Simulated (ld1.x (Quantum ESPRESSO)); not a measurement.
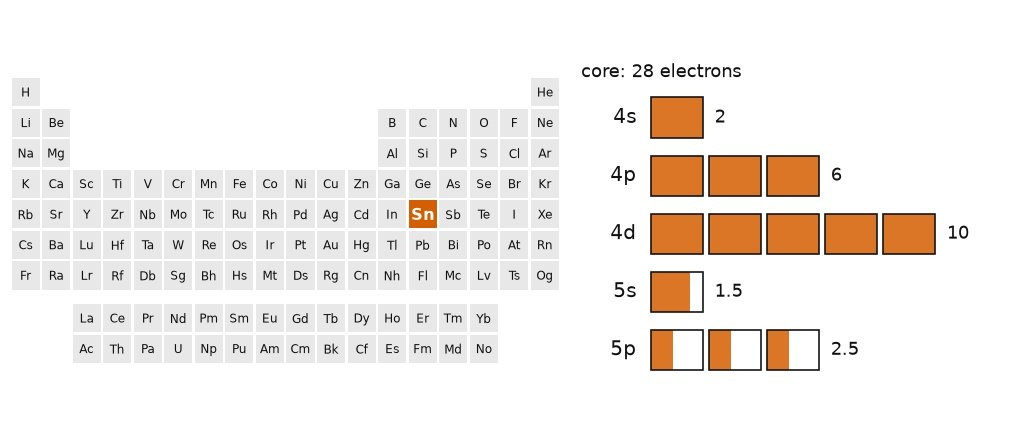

Left, the place of tin in the periodic table; right, the valence shells of the reference configuration: a box for each of the 2l + 1 orbitals, shaded by the share of the shell that is filled, with the electron count at the right.

**Run report: Sn, pseudopotential generation (part 1 of 2)**

System: tin (Sn, Z = 50), core [Ar] 3d10, reference valence 4s2 4p6 4d10 5s1.5 5p2.5, valence charge 22.
Method: PAW potential, PBE, scalar-relativistic, made with ld1.x (Quantum ESPRESSO) 7.5.

**The input**
```
 &input
   title='Sn', zed=50., rel=1, dft='PBE', iswitch=3,
   config='[Kr] 4d10 5s1.5 5p2.5',
   nld=3, rlderiv=1.75, eminld=-12.0, emaxld=5.0, deld=0.04
 /
 &inputp
   pseudotype=3, lpaw=.true., tm=.true., lloc=-1, rcloc=1.35,
   nlcc=.true., rcore=1.15,
   which_augfun='BESSEL', rmatch_augfun=0.90,
   file_pseudopw='Sn.UPF', file_wfcaegen='ae.wfc', file_wfcncgen='nc.wfc', file_beta='beta', file_chi='chi', file_wfcusgen='us.wfc'
 /
6
4S  1  0   2.00   0.00  1.05  1.15  0.0
5S  2  0   1.50   0.00  1.05  1.15  0.0
4P  2  1   6.00   0.00  1.15  1.45  0.0
5P  3  1   2.50   0.00  1.15  1.45  0.0
4D  3  2  10.00   0.00  1.30  1.60  0.0
4D  3  2   0.00  -1.35  1.30  1.60  0.0
 &test
   configts(1)='4s2 4p6 4d10 5s1.5 5p2.5'
 /
```

**Input of the test run**
```
 &input
   title='Sn', zed=50., rel=1, dft='PBE', iswitch=2,
   config='[Kr] 4d10 5s1.5 5p2.5'
 /
 &test
   file_pseudo='Sn.UPF', nconf=8,
   configts(1)='4s2 4p6 4d10 5s1.5 5p2.5',
   configts(2)='4s2 4p6 4d10 5s2 5p2',
   configts(3)='4s2 4p6 4d10 5s2 5p1',
   configts(4)='4s2 4p6 4d10 5s2 5p0',
   configts(5)='4s2 4p6 4d10 5s1 5p3',
   configts(6)='4s2 4p6 4d10 5s1 5p2',
   configts(7)='4s1 4p6 4d10 5s2 5p2',
   configts(8)='4s2 4p5 4d10 5s2 5p2'
 /
```

Hardware: 1 CPU thread, shared host.

Command:
```bash
ld1.x < Sn.in > Sn.out
```

**The program's output**
```
     Program LD1 v.7.5
     --------------------------- All-electron run ----------------------------

     Sn
     scalar relativistic calculation

     atomic number is 50.00
     dft =PBE   lsd =0 sic =0 latt =0  beta=0.20 tr2=1.0E-14
     Exchange-correlation= PBE
                           (   1   4   3   4   0   0   0)
     mesh =1243 r(mesh) = 100.78374 a.u. xmin = -7.00 dx = 0.01250
     1 Ry =  13.60569312 eV, c = 137.03599908

     n l     nl                  e(Ry)          e(Ha)          e(eV)
     1 0     1S 1( 2.00)     -2132.5677     -1066.2838    -29015.0614
     2 0     2S 1( 2.00)      -321.9890      -160.9945     -4380.8841
     2 1     2P 1( 6.00)      -289.0501      -144.5250     -3932.7265
     3 0     3S 1( 2.00)       -62.1824       -31.0912      -846.0345
     3 1     3P 1( 6.00)       -51.4193       -25.7096      -699.5951
     4 0     4S 1( 2.00)        -9.9016        -4.9508      -134.7179
     4 1     4P 1( 6.00)        -6.6505        -3.3253       -90.4853
     3 2     3D 1(10.00)       -34.8536       -17.4268      -474.2078
     4 2     4D 1(10.00)        -1.9545        -0.9773       -26.5926
     5 0     5S 1( 1.50)        -0.8080        -0.4040       -10.9934
     5 1     5P 1( 2.50)        -0.2950        -0.1475        -4.0134

     final scf error:  7.4E-15 reached in  27 iterations

     Etot =  -12354.156662 Ry,   -6177.078331 Ha, -168086.864338 eV

     Ekin =   12898.863123 Ry,    6449.431561 Ha,  175497.973286 eV
     Encl =  -29872.138412 Ry,  -14936.069206 Ha, -406431.148164 eV
     Eh   =    4948.589950 Ry,    2474.294975 Ha,   67328.996247 eV
     Exc  =    -329.471323 Ry,    -164.735661 Ha,   -4482.685707 eV

     normalization and overlap integrals

     s(1S/1S) =  1.000000  <r> =   0.0291  <r2> =    0.0011  r(max) =   0.0188
     s(2S/2S) =  1.000000  <r> =   0.1255  <r2> =    0.0186  r(max) =   0.1054
     s(2P/2P) =  1.000000  <r> =   0.1096  <r2> =    0.0147  r(max) =   0.0853
     s(3S/3S) =  1.000000  <r> =   0.3393  <r2> =    0.1317  r(max) =   0.3090
     s(3P/3P) =  1.000000  <r> =   0.3377  <r2> =    0.1323  r(max) =   0.3013
     s(4S/4S) =  1.000000  <r> =   0.8186  <r2> =    0.7581  r(max) =   0.7412
     s(4P/4P) =  1.000000  <r> =   0.8857  <r2> =    0.8965  r(max) =   0.7890
     s(3D/3D) =  1.000000  <r> =   0.3146  <r2> =    0.1175  r(max) =   0.2498
     s(4D/4D) =  1.000000  <r> =   1.0971  <r2> =    1.4320  r(max) =   0.8829
     s(5S/5S) =  1.000000  <r> =   2.3792  <r2> =    6.4660  r(max) =   2.0147
     s(5P/5P) =  1.000000  <r> =   3.1906  <r2> =   11.9114  r(max) =   2.5231

     ------------------------ End of All-electron run ------------------------

     --------------------- Generating PAW atomic setup --------------------

      Generating local potential from pseudized AE potential:
      Matching radius rcloc =   1.3500

      Local pseudo, rcloc= 1.334 Estimated cut-off energy=    14.09 Ry

      Computing core charge for nlcc:

       r > 1.16 : true rho core
       r < 1.16 : rho core = a sin(br)/r    a=   0.05  b=   2.52

      Integrated core pseudo-charge :   0.02
      Wfc-us  4S rcutus= 1.148  Estimated cut-off energy=    40.31 Ry
      Wfc-us  5S rcutus= 1.148  Estimated cut-off energy=    76.80 Ry
      Wfc-us  4P rcutus= 1.438  Estimated cut-off energy=    41.64 Ry
      Wfc-us  5P rcutus= 1.438  Estimated cut-off energy=    77.35 Ry
      Wfc-us  4D rcutus= 1.589  Estimated cut-off energy=    47.09 Ry
      Wfc-us  4D rcutus= 1.589  Estimated cut-off energy=    52.50 Ry

     Required augmentation: BESSEL   radius:    0.900000
     Suggested rho cutoff for augmentation: 121.15 Ry

     Estimated PAW energy = -713.538529 Ryd

     The PAW screened D coefficients
    17.25813     5.75754     0.00000     0.00000     0.00000     0.00000
     5.75754     1.93629     0.00000     0.00000     0.00000     0.00000
     0.00000     0.00000    -0.55721     1.56516     0.00000     0.00000
     0.00000     0.00000     1.56516     0.50805     0.00000     0.00000
     0.00000     0.00000     0.00000     0.00000    -1.39948    -0.75192
     0.00000     0.00000     0.00000     0.00000    -0.75192    -0.40180

     The PAW descreened D coefficients (US)
    -0.92493    -0.39269     0.00000     0.00000     0.00000     0.00000
    -0.39269    -0.22685     0.00000     0.00000     0.00000     0.00000
     0.00000     0.00000     3.65022    -2.45311     0.00000     0.00000
     0.00000     0.00000    -2.45311    -2.89145     0.00000     0.00000
     0.00000     0.00000     0.00000     0.00000     7.80872     4.55587
     0.00000     0.00000     0.00000     0.00000     4.55587     2.65749

     ------------------- End of pseudopotential generation -------------------

     --------------------------- All-electron run ----------------------------

     Sn
     scalar relativistic calculation

     atomic number is 50.00
     dft = SLA  PW   PBX  PBC   lsd =0 sic =0 latt =0  beta=0.20 tr2=1.0E-14
     Exchange-correlation=  SLA  PW   PBX  PBC
                           (   1   4   3   4   0   0   0)
     mesh =1243 r(mesh) = 100.78374 a.u. xmin = -7.00 dx = 0.01250
     1 Ry =  13.60569312 eV, c = 137.03599908

     n l     nl                  e(Ry)          e(Ha)          e(eV)
     1 0     1S 1( 2.00)     -2132.5677     -1066.2838    -29015.0614
     2 0     2S 1( 2.00)      -321.9890      -160.9945     -4380.8841
     2 1     2P 1( 6.00)      -289.0501      -144.5250     -3932.7265
     3 0     3S 1( 2.00)       -62.1824       -31.0912      -846.0345
     3 1     3P 1( 6.00)       -51.4193       -25.7096      -699.5951
     4 0     4S 1( 2.00)        -9.9016        -4.9508      -134.7179
     4 1     4P 1( 6.00)        -6.6505        -3.3253       -90.4853
     3 2     3D 1(10.00)       -34.8536       -17.4268      -474.2078
     4 2     4D 1(10.00)        -1.9545        -0.9773       -26.5926
     5 0     5S 1( 1.50)        -0.8080        -0.4040       -10.9934
     5 1     5P 1( 2.50)        -0.2950        -0.1475        -4.0134

     final scf error:  7.4E-15 reached in  27 iterations

     Etot =  -12354.156662 Ry,   -6177.078331 Ha, -168086.864338 eV

     Ekin =   12898.863123 Ry,    6449.431561 Ha,  175497.973286 eV
     Encl =  -29872.138412 Ry,  -14936.069206 Ha, -406431.148164 eV
     Eh   =    4948.589950 Ry,    2474.294975 Ha,   67328.996247 eV
     Exc  =    -329.471323 Ry,    -164.735661 Ha,   -4482.685707 eV

     normalization and overlap integrals

     s(1S/1S) =  1.000000  <r> =   0.0291  <r2> =    0.0011  r(max) =   0.0188
     s(2S/2S) =  1.000000  <r> =   0.1255  <r2> =    0.0186  r(max) =   0.1054
     s(2P/2P) =  1.000000  <r> =   0.1096  <r2> =    0.0147  r(max) =   0.0853
     s(3S/3S) =  1.000000  <r> =   0.3393  <r2> =    0.1317  r(max) =   0.3090
     s(3P/3P) =  1.000000  <r> =   0.3377  <r2> =    0.1323  r(max) =   0.3013
     s(4S/4S) =  1.000000  <r> =   0.8186  <r2> =    0.7581  r(max) =   0.7412
     s(4P/4P) =  1.000000  <r> =   0.8857  <r2> =    0.8965  r(max) =   0.7890
     s(3D/3D) =  1.000000  <r> =   0.3146  <r2> =    0.1175  r(max) =   0.2498
     s(4D/4D) =  1.000000  <r> =   1.0971  <r2> =    1.4320  r(max) =   0.8829
     s(5S/5S) =  1.000000  <r> =   2.3792  <r2> =    6.4660  r(max) =   2.0147
     s(5P/5P) =  1.000000  <r> =   3.1906  <r2> =   11.9114  r(max) =   2.5231

     ------------------------ End of All-electron run ------------------------

     Computing logarithmic derivative in   1.74499
     Computing logarithmic derivative in   1.74499
     Computing the partial wave expansion
     R is outside the sphere for l=    0 j= 0.00
     R is outside the sphere for l=    0 j= 0.00
     R is outside the sphere for l=    1 j= 0.00
     R is outside the sphere for l=    1 j= 0.00
     R is outside the sphere for l=    2 j= 0.00
     R is outside the sphere for l=    2 j= 0.00

     ---------------------- Testing the pseudopotential ----------------------

     Sn
     scalar relativistic calculation

     atomic number is 50.00   valence charge is 22.00
     dft = SLA  PW   PBX  PBC   lsd =0 sic =0 latt =0  beta=0.20 tr2=1.0E-14
     mesh =1243 r(mesh) = 100.78374 xmin = -7.00 dx = 0.01250

     n l     nl             e AE (Ry)        e PS (Ry)    De AE-PS (Ry)
     1 0     4S   1( 2.00)       -9.90158       -9.90145       -0.00013
     2 1     4P   1( 6.00)       -6.65055       -6.65043       -0.00012
     3 2     4D   1(10.00)       -1.95452       -1.95444       -0.00008
     2 0     5S   1( 1.50)       -0.80800       -0.80798       -0.00003
     3 1     5P   1( 2.50)       -0.29498       -0.29496       -0.00001

     eps = 6.6E-15  iter =  6

     Etot =  -12354.156662 Ry,   -6177.078331 Ha, -168086.864338 eV
     Etotps =  -713.538487 Ry,    -356.769244 Ha,   -9708.185689 eV

     Ekin =     559.125112 Ry,     279.562556 Ha,    7607.284688 eV
     Encl =   -1302.305997 Ry,    -651.152999 Ha,  -17718.775754 eV
     Ehrt =     359.114059 Ry,     179.557030 Ha,    4885.995688 eV
     Ecxc =    -329.471661 Ry,    -164.735830 Ha,   -4482.690311 eV
     (Ecc =      -0.007771 Ry,      -0.003886 Ha,      -0.105731 eV)

     ---------------------- End of pseudopotential test ----------------------
```

**Output of the test run (extracts)**
```
     ---------------------- Testing the pseudopotential ----------------------

     Sn
     scalar relativistic calculation

     atomic number is 50.00   valence charge is 22.00
     dft =SLA  PW   PBX  PBC   lsd =0 sic =0 latt =0  beta=0.20 tr2=1.0E-14
     mesh =1243 r(mesh) = 100.78374 xmin = -7.00 dx = 0.01250

     n l     nl             e AE (Ry)        e PS (Ry)    De AE-PS (Ry)
     1 0     4S   1( 2.00)       -9.90158       -9.90145       -0.00013
     2 1     4P   1( 6.00)       -6.65055       -6.65043       -0.00012
     3 2     4D   1(10.00)       -1.95452       -1.95444       -0.00008
     2 0     5S   1( 1.50)       -0.80800       -0.80798       -0.00003
     3 1     5P   1( 2.50)       -0.29498       -0.29496       -0.00001

     eps = 6.6E-15  iter =  6

     Etot =  -12354.156662 Ry,   -6177.078331 Ha, -168086.864338 eV
     Etotps =  -713.538487 Ry,    -356.769244 Ha,   -9708.185689 eV

     Ekin =     559.125112 Ry,     279.562556 Ha,    7607.284688 eV
     Encl =   -1302.305997 Ry,    -651.152999 Ha,  -17718.775753 eV
     Ehrt =     359.114059 Ry,     179.557030 Ha,    4885.995688 eV
     Ecxc =    -329.471661 Ry,    -164.735830 Ha,   -4482.690311 eV
     (Ecc =      -0.007771 Ry,      -0.003886 Ha,      -0.105731 eV)

     ---------------------- End of pseudopotential test ----------------------

     ---------------------- Testing the pseudopotential ----------------------

     Sn
     scalar relativistic calculation

     atomic number is 50.00   valence charge is 22.00
     dft =SLA  PW   PBX  PBC   lsd =0 sic =0 latt =0  beta=0.20 tr2=1.0E-14
     mesh =1243 r(mesh) = 100.78374 xmin = -7.00 dx = 0.01250

     n l     nl             e AE (Ry)        e PS (Ry)    De AE-PS (Ry)
     1 0     4S   1( 2.00)       -9.84368       -9.84360       -0.00008
     2 1     4P   1( 6.00)       -6.59284       -6.59281       -0.00003
     3 2     4D   1(10.00)       -1.89914       -1.89930        0.00016
     2 0     5S   1( 2.00)       -0.77532       -0.77538        0.00005
     3 1     5P   1( 2.00)       -0.27151       -0.27146       -0.00004

     eps = 3.6E-15  iter = 16

     Etot =  -12354.410875 Ry,   -6177.205437 Ha, -168090.323077 eV
     Etotps =  -713.792738 Ry,    -356.896369 Ha,   -9711.644940 eV
     dEtot_ae =      -0.254213 Ry
     dEtot_ps =      -0.254250 Ry,   Delta E=       0.000038 Ry

     Ekin =     559.421180 Ry,     279.710590 Ha,    7611.312898 eV
     Encl =   -1303.937345 Ry,    -651.968673 Ha,  -17740.971372 eV
     Ehrt =     360.255665 Ry,     180.127832 Ha,    4901.528017 eV
     Ecxc =    -329.532236 Ry,    -164.766118 Ha,   -4483.514483 eV
     (Ecc =      -0.007771 Ry,      -0.003886 Ha,      -0.105731 eV)

     ---------------------- End of pseudopotential test ----------------------

     ---------------------- Testing the pseudopotential ----------------------

     Sn
     scalar relativistic calculation

     atomic number is 50.00   valence charge is 22.00
     dft =SLA  PW   PBX  PBC   lsd =0 sic =0 latt =0  beta=0.20 tr2=1.0E-14
     mesh =1243 r(mesh) = 100.78374 xmin = -7.00 dx = 0.01250

     n l     nl             e AE (Ry)        e PS (Ry)    De AE-PS (Ry)
     1 0     4S   1( 2.00)      -10.43088      -10.43056       -0.00032
     2 1     4P   1( 6.00)       -7.18006       -7.17987       -0.00020
     3 2     4D   1(10.00)       -2.48469       -2.48489        0.00020
     2 0     5S   1( 2.00)       -1.30909       -1.30914        0.00005
     3 1     5P   1( 1.00)       -0.75374       -0.75356       -0.00018

     eps = 6.5E-15  iter = 14

     Etot =  -12353.905608 Ry,   -6176.952804 Ha, -168083.448573 eV
     Etotps =  -713.287457 Ry,    -356.643729 Ha,   -9704.770253 eV
     dEtot_ae =       0.251054 Ry
     dEtot_ps =       0.251030 Ry,   Delta E=       0.000024 Ry

     Ekin =     558.982527 Ry,     279.491264 Ha,    7605.344729 eV
     Encl =   -1290.935735 Ry,    -645.467868 Ha,  -17564.075458 eV
     Ehrt =     347.794286 Ry,     173.897143 Ha,    4731.982329 eV
     Ecxc =    -329.128536 Ry,    -164.564268 Ha,   -4478.021852 eV
     (Ecc =      -0.007771 Ry,      -0.003886 Ha,      -0.105731 eV)

     ---------------------- End of pseudopotential test ----------------------
```

(Continued in part 2.) Outcome of the run: generated, but the overlap operator is not positive, so unusable.

The calculation behind this needed 1.8 s (wall time) on one thread (processor not recorded).
